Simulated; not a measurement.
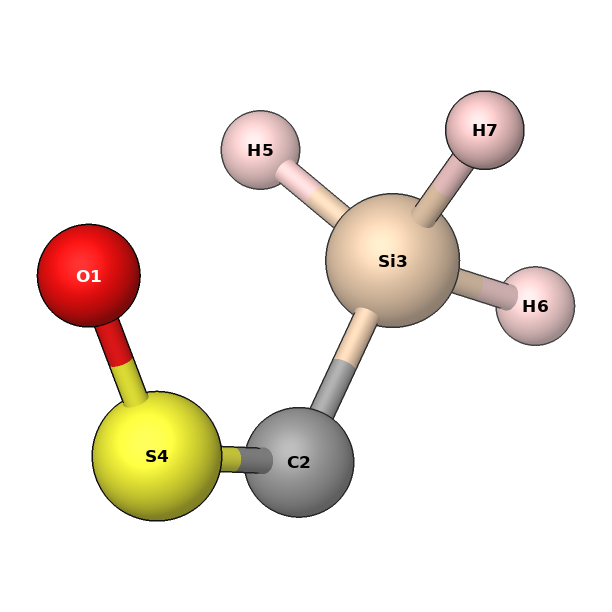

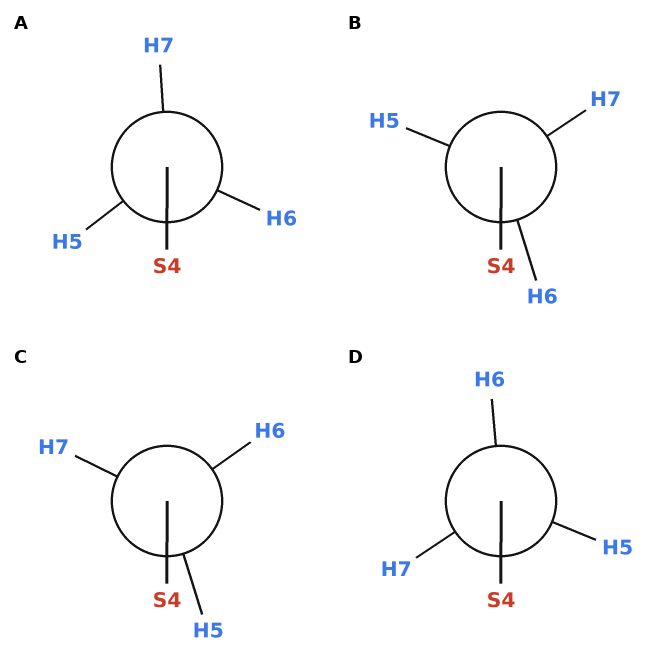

Distant atoms are faded towards the background colour. Bonds that would overlap in a projection are set slightly apart. The species has charge −1 and is a spin singlet. The geometry was computed by an optimisation with PBE-D4/def2-SVPD. No frequency run is at hand to confirm it as a minimum.

Which Newman projection shows the view along C2–Si3, with C2 in front?

Answer. D. The torsion angle S4–C2–Si3–H5 is −68°, synclinal (gauche).

Time and hardware: the run behind this (7 atoms in its input) needed 21 s of wall time on 2 threads of Arm Neoverse V2. The host was shared, so the time is rough. The program was a development build.
